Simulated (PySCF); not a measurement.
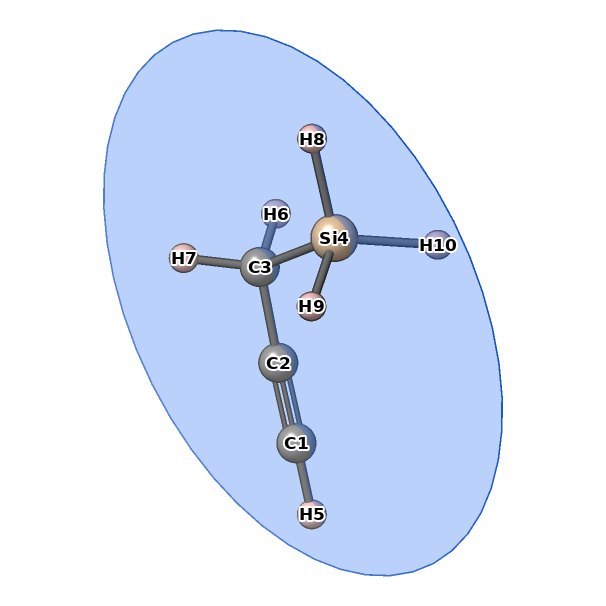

A disc through the centre of mass is drawn in. Atoms fade into the background with distance from the viewer. The computed structure is the end point of a PBE0-D3(BJ)/def2-SVP optimisation. No frequency run is at hand to confirm it as a minimum.

Is the plane of the disc a mirror plane of the structure?

Yes. The reflection leaves C1, C2, C3, Si4, H5, H8 in place and moves H6 ↔ H7; H9 ↔ H10. The point group is Cs.

Time and hardware: the PBE0-D3(BJ)/def2-SVP geometry optimisation behind this (10 atoms in its input) needed 11 s of wall time on one thread of Arm Neoverse V2, with a peak memory of 0.38 GiB. The host was shared, so the time is rough.
